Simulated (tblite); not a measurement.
# Molecular dynamics of C3H7FSi (part 2 of 2)

C3H7FSi, SMILES C=CC[SiH2]F; GFN2-xTB Langevin dynamics, gas phase (tblite 0.8.0). It belongs to a series of runs on one base structure; here: constitutional isomer.

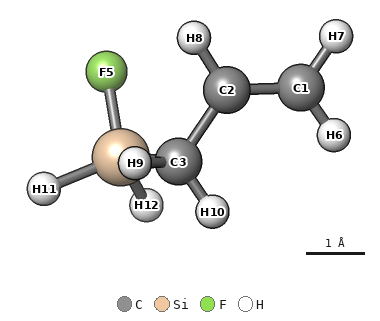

Figure 1. The geometry at step 31 of the log (ball-and-stick view, seen at a tilt; atoms are numbered from 1 in the order of the input).

Trajectory as extended XYZ, continued:
```
12
Properties=species:S:1:pos:R:3:forces:R:3 step=22 time_fs=550.0 energy=-447.97775 temperature=232.2
C     1.4606   -0.3733    0.3101   -2.6446  -3.9503   0.1050
C     0.4235   -0.0019    1.0277   -1.3712   0.6668   0.2246
C    -0.8529   -0.7794    1.2131    0.2162   0.0114  -0.5550
Si   -2.4683   -0.1765    0.4655   -0.7249   1.2015  -1.1294
F    -3.2363    1.0529    1.2135    0.2406  -0.4398   0.1749
H     1.4777   -1.4643   -0.0695    0.0842   1.9217   0.3383
H     2.3042    0.1535    0.3047    2.9704   1.8038  -0.4173
H     0.3566    1.0103    1.4748    0.2548  -0.6602  -0.2772
H    -1.0643   -0.8694    2.2555    0.1359  -0.1848   0.9498
H    -0.8241   -1.7847    0.7890    0.7074  -0.1482   0.1601
H    -3.4283   -1.2951    0.4716    0.1735   0.3235   0.0280
H    -2.2614    0.5533   -0.8221   -0.0424  -0.5454   0.3981
12
Properties=species:S:1:pos:R:3:forces:R:3 step=23 time_fs=575.0 energy=-448.03800 temperature=294.6
C     1.3763   -0.3989    0.3532    0.7735   0.8474  -0.1455
C     0.3165    0.0460    1.0214    0.0996  -2.5197  -0.7390
C    -0.8566   -0.8377    1.2804   -1.2586   0.1087  -0.9266
Si   -2.4797   -0.1684    0.4056    0.0830  -0.9569  -0.1595
F    -3.1196    1.0883    1.1557    0.1010   0.6803   0.1396
H     1.4827   -1.3429   -0.2492   -0.2081   1.2224   1.0945
H     2.2154    0.3231    0.4185   -0.2117  -0.9078  -0.7607
H     0.3026    0.9971    1.4622    0.0482   0.9052   0.5670
H    -0.9840   -0.9234    2.3673   -0.1548  -0.1060  -0.3334
H    -0.7539   -1.8540    0.8187    0.3732   0.7676   0.6299
H    -3.5923   -1.1076    0.7440    0.4942   0.1806  -0.4150
H    -2.2619    0.2079   -1.0491   -0.1395  -0.2218   1.0488
12
Properties=species:S:1:pos:R:3:forces:R:3 step=24 time_fs=600.0 energy=-448.04066 temperature=304.8
C     1.2714   -0.3489    0.2939    1.5526   3.0946  -0.1168
C     0.3100    0.0389    1.0838   -2.2354  -0.8354   0.0088
C    -0.9644   -0.8128    1.1900    1.1466  -0.6136   2.1593
Si   -2.5314   -0.1992    0.3779   -0.0014   0.0282  -0.4662
F    -2.9407    1.1781    1.0982   -0.1861  -0.0820   0.1869
H     1.2766   -1.2321   -0.2107    0.0060  -2.0543  -1.1437
H     2.0484    0.4009    0.0062   -0.3162  -0.9918   0.5287
H     0.3156    0.9834    1.5883   -0.0969   0.2061   0.0924
H    -1.2874   -0.8050    2.3003    0.6567  -0.3595  -1.2133
H    -0.7045   -1.8816    0.9020   -0.4313   1.2757   0.3823
H    -3.5519   -1.2337    0.4274   -0.1657   0.1204   0.2412
H    -2.3161    0.2294   -0.9663    0.0709   0.2115  -0.6597
12
Properties=species:S:1:pos:R:3:forces:R:3 step=25 time_fs=625.0 energy=-448.13350 temperature=334.1
C     1.2287   -0.2900    0.2607   -1.3339  -1.7977   0.2223
C     0.1858    0.0322    1.0106   -0.2854  -0.0291   0.6915
C    -1.0405   -0.8592    1.2715    1.2282   0.7344  -0.4638
Si   -2.5650   -0.2157    0.2946    0.1113   0.4098   3.0672
F    -2.8567    1.2403    0.9857    0.1199  -0.2390  -0.3467
H     1.2802   -1.2741   -0.2353   -0.2009   0.6434   0.1295
H     2.1178    0.2377    0.2402    1.1805   1.1195  -0.1879
H     0.2109    0.9675    1.6114   -0.1614  -0.6540  -0.6366
H    -1.1088   -0.8743    2.3790   -0.5018  -0.1266  -0.7445
H    -0.8149   -1.8628    0.8943    0.0281   0.0836   0.2818
H    -3.7127   -0.9206    0.7886   -0.4657  -0.4185  -0.0558
H    -2.4891    0.0399   -1.0550    0.2809   0.2743  -1.9569
12
Properties=species:S:1:pos:R:3:forces:R:3 step=26 time_fs=650.0 energy=-447.96048 temperature=417.3
C     1.1640   -0.2008    0.1948    1.7607  -1.1447  -0.6701
C     0.1292   -0.0921    1.0064    0.0181   1.6301  -1.2477
C    -1.0547   -0.9569    1.1631    0.5073   0.4254  -0.4808
Si   -2.5783   -0.2080    0.3272   -0.2779  -0.2097  -1.1802
F    -2.7456    1.2985    0.8653   -0.0740  -0.0764   0.0352
H     1.4700   -1.2455   -0.2261   -0.5925   2.0772   0.4998
H     1.8954    0.6580    0.0106   -1.0638  -1.5261   0.4186
H    -0.0774    0.9058    1.3906    0.2138  -0.0018   0.1980
H    -1.1249   -0.9923    2.2056   -0.8784  -0.3200   1.7822
H    -0.8671   -1.9400    0.8223    0.1762  -1.0893  -0.5173
H    -3.7759   -1.0004    0.6383    0.1623   0.2654   0.1044
H    -2.4615   -0.0673   -1.1861    0.0483  -0.0300   1.0580
12
Properties=species:S:1:pos:R:3:forces:R:3 step=27 time_fs=675.0 energy=-447.92290 temperature=326.7
C     1.0936   -0.1411    0.1744    0.2758   1.6874  -1.6502
C     0.0371   -0.0299    0.9586    0.3337  -1.0053  -0.5285
C    -1.0559   -1.0598    1.0546    1.1891  -0.0126   0.7183
Si   -2.5952   -0.2224    0.3662   -0.3604   0.6385  -1.5745
F    -2.6248    1.3359    0.8806   -0.0154  -0.7882  -0.1313
H     1.0397   -0.8148   -0.6726    0.4721  -0.4052   0.4211
H     1.8193    0.7199   -0.0065   -0.9087  -1.3571   0.6757
H    -0.0483    0.7835    1.5964   -0.0783   1.2115   1.2277
H    -1.1232   -1.3474    2.1227   -0.3175   0.1776  -0.4053
H    -0.6437   -1.9365    0.5509   -0.6657  -0.0604  -0.2499
H    -3.8840   -0.7889    0.8204    0.4467   0.2041  -0.1830
H    -2.3616   -0.0040   -1.2119   -0.3714  -0.2901   1.6798
12
Properties=species:S:1:pos:R:3:forces:R:3 step=28 time_fs=700.0 energy=-447.91703 temperature=260.6
C     0.9935   -0.0247    0.0284   -1.8911  -0.2283   2.3193
C     0.0671   -0.0763    0.9983    0.9430   1.5209   0.0334
C    -1.0715   -1.0526    0.9968    0.8813  -0.5198  -0.2826
Si   -2.6326   -0.1602    0.3606   -0.1154  -1.8618   2.3296
F    -2.5112    1.2835    0.9313    0.2302   1.9830   0.3018
H     1.0430   -0.7807   -0.6505   -0.1926  -1.9784  -1.9196
H     1.8183    0.5837   -0.0409    1.2485   1.6386   0.3318
H     0.1031    0.7652    1.7636   -0.3595  -1.3009  -0.8134
H    -1.2255   -1.4828    2.0085    0.0678   0.2962  -0.6063
H    -0.7574   -1.8850    0.3055   -0.4934   0.5838   0.7069
H    -3.7831   -0.5839    1.1588   -0.0973  -0.2162  -0.0883
H    -2.8937   -0.2581   -0.9790   -0.2216   0.0829  -2.3125
12
Properties=species:S:1:pos:R:3:forces:R:3 step=29 time_fs=725.0 energy=-448.04326 temperature=357.6
C     1.0330    0.0166   -0.0861   -0.4828  -2.5051  -1.7787
C     0.1530   -0.1062    0.8941    0.9181   1.2885   0.6451
C    -1.0140   -0.9811    0.9122   -0.9564  -1.8466  -0.3269
Si   -2.6724   -0.1410    0.4131    0.8538   0.7630   0.4620
F    -2.3564    1.3675    0.9701   -0.5268  -0.4626  -0.0350
H     1.0576   -0.7615   -0.9519   -0.5342   1.2807   1.3431
H     1.8281    0.6838   -0.2458    0.5672   0.7802   0.6265
H     0.2578    0.5465    1.7901   -0.2098  -0.2683  -0.7875
H    -1.2263   -1.4007    1.9267    0.4678   0.2129  -0.5933
H    -0.8711   -1.8575    0.2132   -0.0075   0.7094   0.7060
H    -3.7725   -0.8424    1.0412   -0.1523   0.0679   0.2528
H    -3.0050    0.1597   -0.9474    0.0627  -0.0199  -0.5141
12
Properties=species:S:1:pos:R:3:forces:R:3 step=30 time_fs=750.0 energy=-447.99921 temperature=232.4
C     1.0631    0.1190   -0.2128   -0.0167   0.7574  -1.2278
C     0.1443   -0.0839    0.7395    2.4061   0.8669  -1.1997
C    -0.9410   -1.0085    0.8217   -2.2083  -0.7530   0.1338
Si   -2.6397   -0.1043    0.4475    1.0496   0.5713  -0.4979
F    -2.3572    1.3961    1.0276   -0.2174  -0.3236  -0.1979
H     1.0073   -0.1846   -1.2820   -0.2906  -0.5130   1.1080
H     1.9040    0.8470   -0.1591   -0.9147  -0.5536   0.6132
H     0.2867    0.4471    1.6251    0.3789   0.8810   1.3951
H    -1.0035   -1.4651    1.8279    0.1258   0.1507  -0.4550
H    -0.7954   -1.7731    0.0908   -0.1085  -0.7857  -0.4171
H    -3.8013   -0.4799    1.2345    0.0257  -0.1656  -0.1649
H    -2.6738    0.0898   -1.0505   -0.2298  -0.1327   0.9102
12
Properties=species:S:1:pos:R:3:forces:R:3 step=31 time_fs=775.0 energy=-448.10483 temperature=249.7
C     0.9744    0.2865   -0.2750   -0.0522   0.9150   2.7973
C     0.2079   -0.0398    0.7773    0.1753   0.3527  -1.1390
C    -0.8945   -1.0589    0.7239   -0.0404   1.3832   0.6438
Si   -2.5135   -0.0848    0.4852   -1.3987  -0.7195  -0.4827
F    -2.4586    1.4189    1.0405    0.1339  -0.0372  -0.0385
H     1.0273   -0.2630   -1.1249   -0.2564  -1.6663  -2.1991
H     1.7343    1.0590   -0.2802   -0.3043   0.1211   0.4818
H     0.1650    0.5990    1.6432    0.2970   0.0043   0.1970
H    -1.0374   -1.5887    1.6628    0.4261  -0.0890   0.1074
H    -0.7440   -1.7539   -0.0537    0.1965  -0.7889  -0.8272
H    -3.5276   -0.7951    1.3041    0.2267   0.3369  -0.0400
H    -3.1278   -0.0344   -0.8773    0.5965   0.1876   0.4991
12
Properties=species:S:1:pos:R:3:forces:R:3 step=32 time_fs=800.0 energy=-448.15400 temperature=368.6
C     0.9879    0.3110   -0.3135   -0.0765  -0.4883  -0.9672
C     0.2001    0.0631    0.7132   -0.9134  -1.6973   0.1168
C    -0.8831   -1.0692    0.6148    0.8376   1.7466   0.4261
Si   -2.5522   -0.1605    0.6024   -0.1028   0.4199   1.1235
F    -2.4579    1.4130    1.0575    0.1401  -0.5689   0.1095
H     0.9015   -0.1927   -1.3166   -0.0928   0.4122   1.3357
H     1.7935    1.0045   -0.2728    0.2602   0.4975   0.0973
H     0.2618    0.5475    1.7055    0.0836  -0.2813  -0.9062
H    -0.7791   -1.7318    1.4659    0.0791  -0.0631   0.0949
H    -0.7461   -1.6376   -0.2980    0.1148  -0.0142  -0.0137
H    -3.5086   -0.6876    1.5948    0.1855   0.0737  -0.3529
H    -2.8745    0.0979   -0.7448   -0.5154  -0.0368  -1.0638
12
Properties=species:S:1:pos:R:3:forces:R:3 step=34 time_fs=850.0 energy=-448.00755 temperature=249.0
C     1.0322    0.3787   -0.3503   -0.5327   0.4403   2.0345
C     0.1707    0.0060    0.5889    1.1446   0.3993  -1.7948
C    -0.8219   -1.0307    0.5213   -1.6644  -1.2125   0.1025
Si   -2.6374   -0.3200    0.7569    0.7833  -0.1394   0.8188
F    -2.4648    1.2203    1.3184   -0.2069  -0.9080  -0.3411
H     1.0309   -0.0270   -1.2992    0.1055  -0.6009  -1.5223
H     1.7409    1.1195   -0.0667    0.4545   0.3842  -0.3190
H     0.1810    0.4085    1.5458    0.3565   1.0956   1.3742
H    -0.6148   -1.5589    1.4519   -0.3322  -0.6646   0.0195
H    -0.7236   -1.7578   -0.3048   -0.0477   0.5602   0.1898
H    -3.1155   -1.1216    1.9517   -0.0839   0.6317  -0.7777
H    -3.4046   -0.2039   -0.4756    0.0234   0.0140   0.2156
12
Properties=species:S:1:pos:R:3:forces:R:3 step=35 time_fs=875.0 energy=-448.10503 temperature=312.6
C     1.0498    0.3620   -0.2392   -0.6721   0.5098   0.3392
C     0.1811    0.0165    0.6955   -0.1441  -0.8153  -0.2937
C    -0.8455   -1.0632    0.5143   -0.2696   1.0027   0.3555
Si   -2.5726   -0.3487    0.7961   -1.7037  -0.8141   0.4282
F    -2.5097    1.1142    1.4290    0.1415   0.3202   0.3908
H     0.9495   -0.1052   -1.2082    0.4572   0.2256   0.0151
H     1.6815    1.2261   -0.0653    0.1507  -0.4411  -0.3512
H     0.1353    0.4299    1.6745    0.3543   0.4994   0.4772
H    -0.6384   -1.9138    1.1199    0.1981  -0.5777   0.6527
H    -0.8672   -1.3859   -0.4915    0.2971  -0.5432  -1.1919
H    -3.6696   -1.1157    1.5955    1.2308   0.5564  -0.4207
H    -3.2105   -0.0722   -0.4683   -0.0403   0.0773  -0.4011
12
Properties=species:S:1:pos:R:3:forces:R:3 step=36 time_fs=900.0 energy=-447.94169 temperature=181.8
C     1.0963    0.4341   -0.1912   -0.4359  -1.6428   0.1779
C     0.2816    0.0148    0.7697   -1.0697   0.0162   0.8366
C    -0.7961   -1.0396    0.5343    0.7804   0.0634  -1.6045
Si   -2.5722   -0.3680    0.7777    0.9348   1.2727  -1.4599
F    -2.5339    1.0743    1.5253    0.0291  -0.1708  -0.3651
H     1.0300   -0.2614   -1.0738    0.5702   1.5082   0.4926
H     1.8653    1.1760   -0.0217   -0.2242  -0.2501  -0.4181
H     0.1772    0.4411    1.8108    0.4449  -0.2115  -1.3405
H    -0.6410   -1.8809    1.1892    0.0829  -0.1619   0.5463
H    -0.6753   -1.5218   -0.5023   -0.1229   0.8784   1.1176
H    -3.0541   -1.1462    1.7994   -1.2233  -1.3351   1.6021
H    -3.3378   -0.2060   -0.4740    0.2337   0.0331   0.4150
12
Properties=species:S:1:pos:R:3:forces:R:3 step=37 time_fs=925.0 energy=-448.17153 temperature=263.2
C     1.1846    0.3979   -0.1262    0.0151   0.1764   0.6656
C     0.3035    0.0242    0.7856   -0.4228  -1.2611  -0.3094
C    -0.7638   -1.0178    0.6072    0.3358  -0.8290  -0.8762
Si   -2.5482   -0.4328    0.8402   -1.0480  -0.1343  -0.5025
F    -2.5156    1.0302    1.5181   -0.0160  -0.1344   0.0536
H     1.1612    0.1637   -1.1834   -0.0084  -0.0493   0.4020
H     1.9910    0.9749    0.2925    0.2138   0.3846  -0.6473
H     0.3958    0.2931    1.8183    0.2336   0.4221   0.2339
H    -0.6353   -1.7939    1.3792    0.2816   0.2238  -0.1061
H    -0.5806   -1.5693   -0.3675   -0.4450   0.7220   0.8758
H    -3.3268   -1.3317    1.7774    0.4745   0.6035  -0.5088
H    -3.2695   -0.1953   -0.4613    0.3858  -0.1243   0.7194
12
Properties=species:S:1:pos:R:3:forces:R:3 step=38 time_fs=950.0 energy=-448.08344 temperature=216.8
C     1.2164    0.3449   -0.0706   -0.4765   0.9127   0.7785
C     0.3857   -0.0364    0.8861   -1.0218  -0.5565   0.0523
C    -0.7152   -1.0811    0.6730    0.4995   0.2370   0.5306
Si   -2.5542   -0.4657    0.8906    0.2222  -0.0883   0.2818
F    -2.5148    0.9934    1.5900    0.0690  -0.1225  -0.0746
H     1.1994    0.0788   -1.0979   -0.0621  -0.5601  -0.3450
H     1.8240    1.1952    0.1673    0.5798   0.0409  -0.0955
H     0.4359    0.4593    1.8511    0.0035  -0.3009  -0.0606
H    -0.4745   -2.0396    1.1935   -0.2665   0.8156  -0.0343
H    -0.6002   -1.2871   -0.3725   -0.1971  -0.5208  -0.7255
H    -3.6119   -1.1248    1.7177    0.7334   0.0750  -0.2960
H    -3.0401   -0.2396   -0.4643   -0.0834   0.0679  -0.0118
12
Properties=species:S:1:pos:R:3:forces:R:3 step=39 time_fs=975.0 energy=-447.94409 temperature=160.6
C     1.1366    0.3241    0.0274   -0.2411  -1.5110  -0.1630
C     0.2760   -0.1200    0.9550    1.1056   0.2503  -1.2354
C    -0.7713   -1.1363    0.6138    1.1808   0.1759   2.7906
Si   -2.4670   -0.4857    0.8906   -0.9023  -0.1016  -0.2952
F    -2.4772    0.9448    1.5643    0.1012   0.8123   0.3556
H     1.0329   -0.1730   -0.9871    0.3940   1.0938   1.1559
H     2.0476    0.8815    0.2614   -0.7463  -0.0145  -0.3108
H     0.3475    0.1868    1.9879   -0.1379   0.1208  -0.0671
H    -0.6856   -1.8686    1.4461    0.1718  -0.0305  -0.3046
H    -0.5404   -1.6834   -0.2341    0.2256  -0.5628  -1.8205
H    -3.0034   -1.3524    1.8830   -0.6632  -0.3707   0.5875
H    -3.2220   -0.3373   -0.3001   -0.4884   0.1381  -0.6931
12
Properties=species:S:1:pos:R:3:forces:R:3 step=40 time_fs=1000.0 energy=-448.29452 temperature=280.4
C     1.1319    0.3205    0.0942   -0.6520  -0.9370  -0.1814
C     0.3081   -0.2399    0.9618   -0.2716  -0.2451   0.2827
C    -0.7452   -1.2734    0.6552    0.0553   1.5374  -1.0576
Si   -2.5058   -0.5126    0.8661    0.1506   0.0350  -0.0226
F    -2.4071    0.9656    1.5293    0.0083  -0.3653  -0.1632
H     1.1935   -0.0797   -0.9051   -0.0464   0.3105  -0.1746
H     1.7511    1.1314    0.3570    0.6253   0.4418   0.1614
H     0.3283    0.0692    1.9908   -0.0646   0.2460   0.2693
H    -0.5712   -2.1868    1.1654    0.0113  -0.6577   0.5967
H    -0.6631   -1.4561   -0.4181    0.0786  -0.3910  -0.0707
H    -3.3254   -1.2780    1.7884   -0.0374  -0.0003   0.0763
H    -3.1404   -0.2962   -0.4440    0.1426   0.0258   0.2836
```

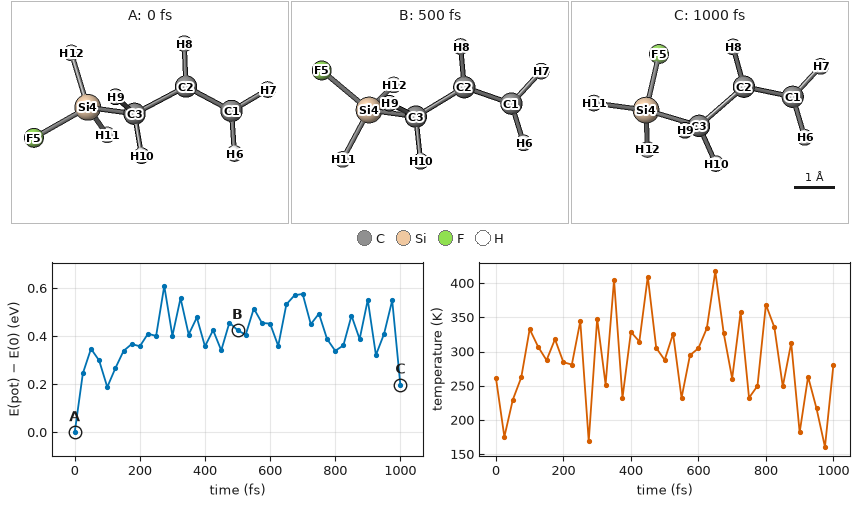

Figure 2. Frames of the molecular dynamics (ball-and-stick, seen at a tilt) above the curves, on which the letters mark them. The trajectory kept here has 41 frames over 1000 fs. The temperature starts at 262 K, ranges from 161 to 417 K and averages 285 K over the second half. The potential energy ends 0.199 eV above its first value. After an unweighted best fit of the last frame on the first, the root-mean-square displacement is 1.41 Å, and F5 has moved furthest (2.93 Å).

This output came from the following input.

Input:
```
{"job": {"kind": "md", "xc": "GFN2-xTB", "basis": "xTB", "temperature": 300, "steps": 2000, "every": 50}, "charge": 0, "multiplicity": 1}
C      2.004568     0.017563    -0.555893
C      1.067915    -0.020685     0.374181
C     -0.247762    -0.702082     0.224647
Si    -1.682290     0.537957     0.060718
F     -3.032248    -0.336643    -0.072898
H      1.876778    -0.474624    -1.506352
H      2.937028     0.534817    -0.408751
H      1.223162     0.482162     1.320109
H     -0.427875    -1.337136     1.096007
H     -0.228151    -1.352313    -0.652372
H     -1.610421     1.314190    -1.167349
H     -1.879505     1.336106     1.261926
```

The first line tells a small driver script what to run in tblite; the rest is the geometry in Å.

Launched with:
```bash
OMP_NUM_THREADS=1 python <driver script> task.json out
```

Key numbers:

- outcome: finished
- mean temperature over the second half: 285 K
- trajectory: 41 frames kept, 1000 fs
- hardware: 1 CPU thread, shared host
- wall time: 8.2 s
- peak memory: 0.18 GiB

Hardware used: one thread of Arm Neoverse V1. The machine was shared with other jobs.
